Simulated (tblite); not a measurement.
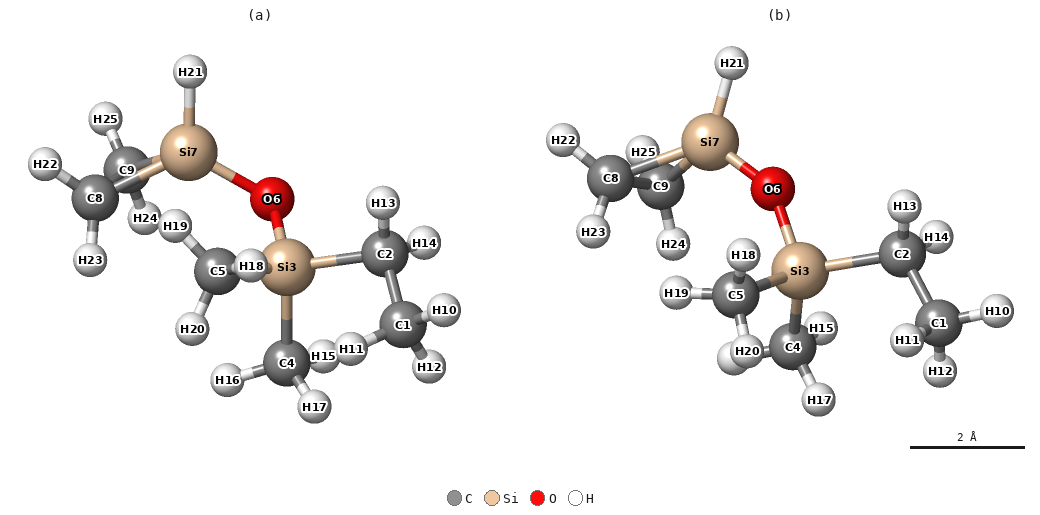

The structure of C6H16OSi2 before (left) and after (right) a relaxation, at one scale.

The picture is a ball-and-stick view, seen from a free direction.

Computed with GFN2-xTB geometry optimisation, gas phase (tblite 0.8.0). 

Q: What changed between the two?

A: The atom that moves furthest after the best rigid fit is H19 (1.23 Å). By element the largest moves are H 1.23 Å, O 0.89 Å, C 0.55 Å, Si 0.31 Å. Near-neighbour distances that change, for instance: O6–Si7 1.692 → 1.620 Å, Si3–C5 1.851 → 1.904 Å, C8–C9 1.509 → 1.555 Å, C1–H10 1.128 → 1.089 Å. Among the angles between lasting bonds that change: Si3–O6–Si7 116.1° → 147.7°, O6–Si7–H21 118.2° → 105.6°, C9–Si7–H21 113.1° → 125.7°. Among other motions, torsion angles change about O6–Si7 by about 75°, Si3–O6 by about 60°, Si3–C5 by about 55°. Over 169 geometry steps the energy falls by 111.0 kJ/mol.
